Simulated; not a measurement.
# I(V) of Pt(100) / 5.0 Å / 1 layer Ag(100) / 5.0 Å / Pt(100), part 2 of 2

Wanted: I(V), the biased transmission and the potential profile of Pt(100) / 5.0 Å / 1 layer Ag(100) / 5.0 Å / Pt(100).

unnamed code; plane-wave DFT, PBE, PAW files; density and current solved under bias between two reservoirs (Landauer), atoms on ideal sites.

So far. Step 2 (With a voltage probe of 100 meV): The biased cycles converged, and the potential of a lead differs from one period to the next by at most 36 meV, within some hundredths of an eV as wanted.

## Step 3: Coherent transport alone

The probe is taken away, which leaves coherent transport: elastic scattering and the film's resonances stay, the loss of phase and energy in the film goes, and states bound in the film are filled by rule, by the side they lie on.

input.yaml reads:

```yaml
crystal:
  lattice:
    - [2.7731313745, 0.0, 0.0]
    - [0.0, 2.7731313745, 0.0]
    - [0.0, 0.0, 71.0616]
  atoms:
    - { symbol: Pt, position: [0.0, 0.0, 0.0985060849] }
    - { symbol: Pt, position: [0.5, 0.5, 0.1261004537] }
    - { symbol: Pt, position: [0.0, 0.0, 0.1536948225] }
    - { symbol: Pt, position: [0.5, 0.5, 0.1812891913] }
    - { symbol: Pt, position: [0.0, 0.0, 0.2088835602] }
    - { symbol: Pt, position: [0.5, 0.5, 0.236477929] }
    - { symbol: Pt, position: [0.0, 0.0, 0.2640722978] }
    - { symbol: Pt, position: [0.5, 0.5, 0.2916666667] }
    - { symbol: Pt, position: [0.0, 0.0, 0.3192610355] }
    - { symbol: Pt, position: [0.5, 0.5, 0.3468554043] }
    - { symbol: Pt, position: [0.0, 0.0, 0.3744497732] }
    - { symbol: Pt, position: [0.5, 0.5, 0.402044142] }
    - { symbol: Pt, position: [0.0, 0.0, 0.4296385108] }
    - { symbol: Ag, position: [0.5, 0.5, 0.5] }
    - { symbol: Pt, position: [0.0, 0.0, 0.5703614892] }
    - { symbol: Pt, position: [0.5, 0.5, 0.597955858] }
    - { symbol: Pt, position: [0.0, 0.0, 0.6255502268] }
    - { symbol: Pt, position: [0.5, 0.5, 0.6531445957] }
    - { symbol: Pt, position: [0.0, 0.0, 0.6807389645] }
    - { symbol: Pt, position: [0.5, 0.5, 0.7083333333] }
    - { symbol: Pt, position: [0.0, 0.0, 0.7359277022] }
    - { symbol: Pt, position: [0.5, 0.5, 0.763522071] }
    - { symbol: Pt, position: [0.0, 0.0, 0.7911164398] }
    - { symbol: Pt, position: [0.5, 0.5, 0.8187108087] }
    - { symbol: Pt, position: [0.0, 0.0, 0.8463051775] }
    - { symbol: Pt, position: [0.5, 0.5, 0.8738995463] }
    - { symbol: Pt, position: [0.0, 0.0, 0.9014939151] }
kpoints:
  mp_grid: { grid: [7, 7, 1] }
hamiltonian:
  xc: pbe
scf:
  occupations: { method: fermi_dirac, width: 0.1 }
  max_iter: 80
output:
  current_voltage:
    leads: [[5, 7], [19, 21]]
    bias: [0.5]
    kmesh: [14, 14]
    de: 0.036
    electrode_ends: [12, 14]
  write_potential: true
  write_density: true
  volumetric_format: npy
```

Run with:

```bash
$ dft run input.yaml --threads 4 --pin off --max-ram 15360MiB --backend cpu --events-out ev --progress --plain --runs-dir out
```

Numbers of over 12 decimals in the logs are rounded to 6 here.

The log of the run:

```text
[...]
Crystal: 27 atoms, lattice volume = 546.482 Å³
Basis set: ecut = 420 eV, 10889 PW (Γ)
Bands: 293, of which v1, the nominal top of the filled ones, is band 244 counted from 1 (243 counted from 0)
Symmetry: 16 space group operations
[...]
k-points: 10 of 49
[...]
SCF iter   1: F=—  HF=-333185.627417 eV  |F-HF|=—  |Δ(HF+E_count)|=         —  Δρ=2.13e-2  dr2=1.15e2  ethr=1.77e-3  ⟨swp⟩=6.9  Hψ=10999  notcnv=0  defer=128
[...]
SCF iter  12: F=-333185.076873 eV  HF=-333185.076873 eV  |F-HF|=2.92e-8  |Δ(HF+E_count)|=   1.46e-8  Δρ=1.24e-6  dr2=3.10e-8  ethr=2.05e-11  ⟨swp⟩=12.4  Hψ=11256  notcnv=0
SCF 1 converged in 12 iterations: F = -333185.076873 eV  dr2 = 3.10e-8
[...]
bias +0 V, iteration  1: dr2 2.41e-1 eV, mean Fermi level 15.9474 eV
bias +0 V, iteration  2: dr2 5.62e-3 eV, mean Fermi level 15.9461 eV
bias +0 V, iteration  3: dr2 4.14e-3 eV, mean Fermi level 15.9488 eV
bias +0 V, iteration  4: dr2 2.34e-4 eV, mean Fermi level 15.9481 eV
bias +0 V, iteration  5: dr2 5.87e-5 eV, mean Fermi level 15.9485 eV
bias +0 V, iteration  6: dr2 8.30e-6 eV, mean Fermi level 15.9483 eV
bias +0 V, iteration  7: dr2 2.06e-6 eV, mean Fermi level 15.9484 eV
bias +0 V, iteration  8: dr2 1.63e-7 eV, mean Fermi level 15.9483 eV
bias +0 V, iteration  9: dr2 2.59e-8 eV, mean Fermi level 15.9484 eV
bias +0.5 V, iteration  1: dr2 2.81e3 eV, mean Fermi level 15.9815 eV
bias +0.5 V, iteration  2: dr2 5.23e2 eV, mean Fermi level 15.9563 eV
bias +0.5 V, iteration  3: dr2 5.51e0 eV, mean Fermi level 15.9461 eV
bias +0.5 V, iteration  4: dr2 1.75e-1 eV, mean Fermi level 15.9483 eV
bias +0.5 V, iteration  5: dr2 3.43e-3 eV, mean Fermi level 15.9480 eV
bias +0.5 V, iteration  6: dr2 9.39e-4 eV, mean Fermi level 15.9481 eV
bias +0.5 V, iteration  7: dr2 1.33e-4 eV, mean Fermi level 15.9482 eV
bias +0.5 V, iteration  8: dr2 6.34e-5 eV, mean Fermi level 15.9481 eV
bias +0.5 V, iteration  9: dr2 9.40e-7 eV, mean Fermi level 15.9481 eV
bias +0.5 V, iteration 10: dr2 1.71e-7 eV, mean Fermi level 15.9481 eV
bias +0.5 V, iteration 11: dr2 5.34e-8 eV, mean Fermi level 15.9481 eV
transmission: 180 of 1800 steps passed
transmission: 364 of 1800 steps passed
[...]
transmission: 1800 of 1800 steps passed
[...]
SCF converged after 12 iterations
Free energy (F): -333185.076873 eV
[...]
Internal energy: -333183.593096 eV  (E = F + TS)
E sigma→0 (E₀):  -333184.334985 eV
Entropy (-TS):   -1.483776 eV (-54.955 meV/atom)
Fermi energy:    15.942103 eV
[...]
--- Band table (eV; the first three rows and the last of 10) ---
  k-point 0: bands = [... 240 lower, 15.4946, 15.4946, 15.5646, 15.5646, 15.5753, 15.6111, 15.7289, 15.7289, ... 45 higher]
  k-point 1: bands = [... 240 lower, 15.2291, 15.2481, 15.2485, 15.2485, 15.4860, 15.4860, 15.6135, 15.6135, ... 45 higher]
  k-point 2: bands = [... 240 lower, 15.4621, 15.4621, 15.5542, 15.5626, 15.6480, 15.6480, 15.7352, 15.7352, ... 45 higher]
  k-point 9: bands = [... 240 lower, 16.5579, 16.5752, 16.5752, 16.9001, 16.9001, 17.7580, 17.7581, 18.6472, ... 45 higher]
--- Current–voltage curve ---
[...]
electrodes : end at 30.53 and 40.53 Å
  density    : 299 bands, filled at a thermal energy of 1.000e-1 eV; current at 300 K
[...]
At 0 V the conductance is 5.7771e-7 S, 7.5122e12 S/m².
```

It took 10 min on 4 threads of Arm Neoverse V2, shared host; peak memory 4.6 GiB; 28 min of CPU time.

This step gave:

```yaml
conductance_at_0_v: 7.51e12 S/m²
conductance_at_0_v_per_cell: 0.007456 G₀
current_at_0p5_v: 2.23e-7 A
i_v_at_the_lowest_positive_bias_per_cell: 0.005749 G₀
```

Cell area 7.690 Å². Current through one cell, I against bias:

```csv
bias (V),"current through one cell, I (nA)"
0.000,0
0.500,223
```

Curves for up to five of the biases; the window between the two Fermi levels is ±V/2. Transmission per spin, zone mean against energy, zero at the mean Fermi level; read off at these points:

```csv
energy (eV),0 V,0.5 V
-0.540,-,0.00599
-0.432,-,0.00337
-0.288,0.0393,0.0344
-0.180,0.00665,0.00380
-0.072,0.00437,0.00576
-0.036,0.0208,0.0222
0.000,0.00560,0.00715
0.072,0.00260,0.00275
0.180,0.00261,0.00288
0.252,0.0180,0.0190
0.288,0.00898,0.0121
0.432,-,0.00386
0.540,-,0.00411
```

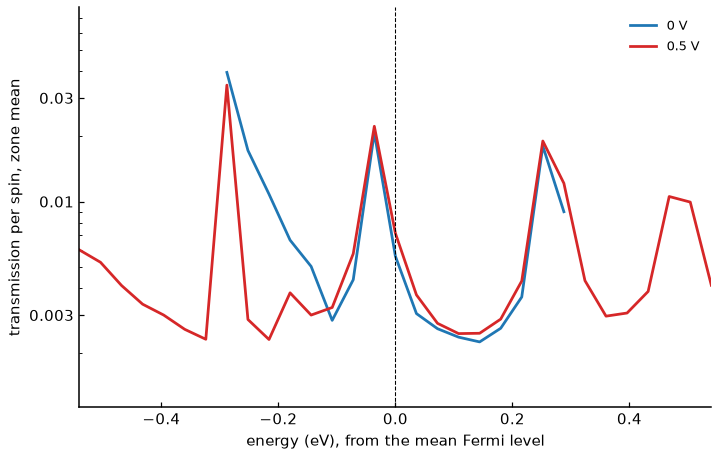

Transmission per spin, zone mean, plotted against energy.

Table of open channels of the leads at 0 V, zone mean by energy, zero at the Fermi level:

```csv
energy (eV),channels left,channels right
-0.288,2.39,2.39
-0.252,2.53,2.53
-0.216,2.45,2.45
-0.180,2.51,2.51
-0.144,2.51,2.51
-0.108,2.27,2.27
-0.072,2.12,2.12
-0.036,1.95,1.95
0.000,1.99,1.99
0.036,1.80,1.80
0.072,1.54,1.54
0.108,1.31,1.31
0.144,1.33,1.33
0.180,1.23,1.23
0.216,1.23,1.23
0.252,1.15,1.15
0.288,1.17,1.17
```

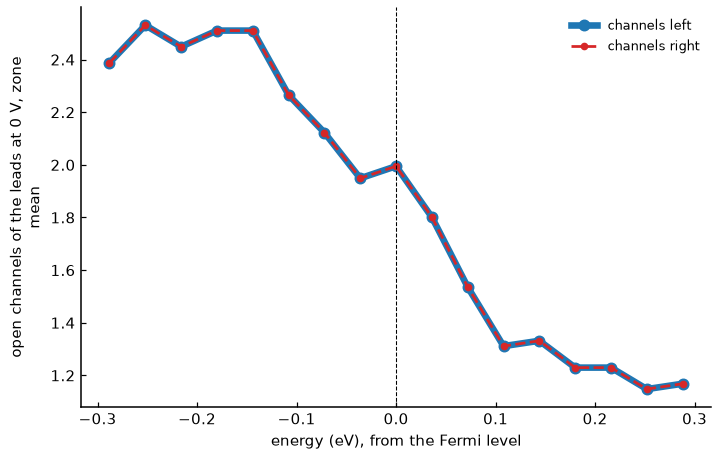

Open channels of the leads at 0 V, zone mean against energy.

Hartree potential energy less that at 0 V, planar mean, 0.5 V against z:

```csv
z (Å),"Hartree potential energy less that at 0 V, planar mean, 0.5 V (eV)"
0,0.00105
10,0.250
20,0.249
30,0.248
40,-0.251
50,-0.250
60,-0.250
70,-0.0470
```

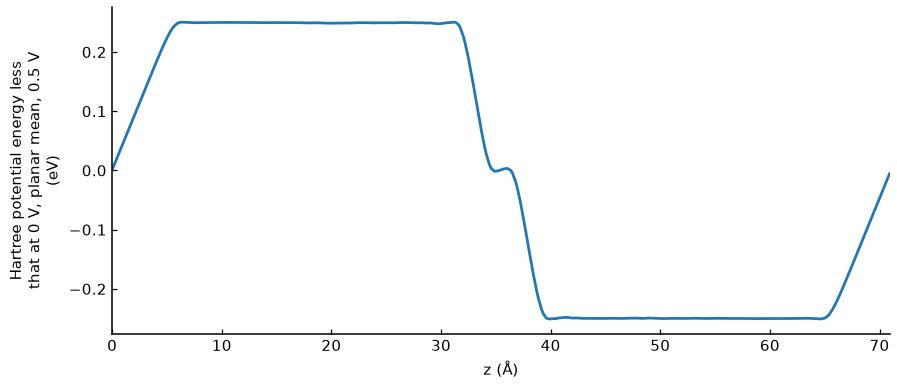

Hartree potential energy less that at 0 V, planar mean, 0.5 V against z.

The conductance at 0 V is 7.5e12 S/m², 13 % over the 6.6e12 S/m² of the last finished run.

## Step 4: Outcome

```yaml
conductance_at_0_v_with_the_probe: 6.6e12 S/m²
current_density_at_0p5_v_with_the_probe: 3.66e12 A/m²
voltage_drop_at_0p5_v_with_the_probe: 0.499 V
```

**Reading.** With the voltage probe the junction passes 3.7e12 A/m² at 0.5 V and has a conductance of 6.6e12 S/m² at 0 V. With 0.0066 G0 per surface cell the junction is in the tunnelling regime. 99.7 % of the bias falls between the cuts in the two leads at 0.5 V, the rest at the reservoirs. On every other k-point the current with the probe differs by up to 21 % (at 0.5 V), so the mesh isn't converged. On every other k-point the current without the probe differs by up to 59 % (at 0.5 V), so these currents give the order of magnitude alone. With the voltage probe the current at 0.5 V is 1.27 times that of coherent transport alone, a difference no larger than the currents' own change on the half mesh. Spin-orbit coupling is left out, which matters for Pt. Ag(100) is compressed by 4.0 % in plane to fit Pt(100).

[Logs are printed without paths, hosts, clocks, repeated set-up lines and the standing remarks that a program may print on its own settings, such as how far it seeks lower states.]

[Hosts, paths, dates, database ids (printed as entryN), source tags and the programs' standing remarks are cut or masked in the printed files.]
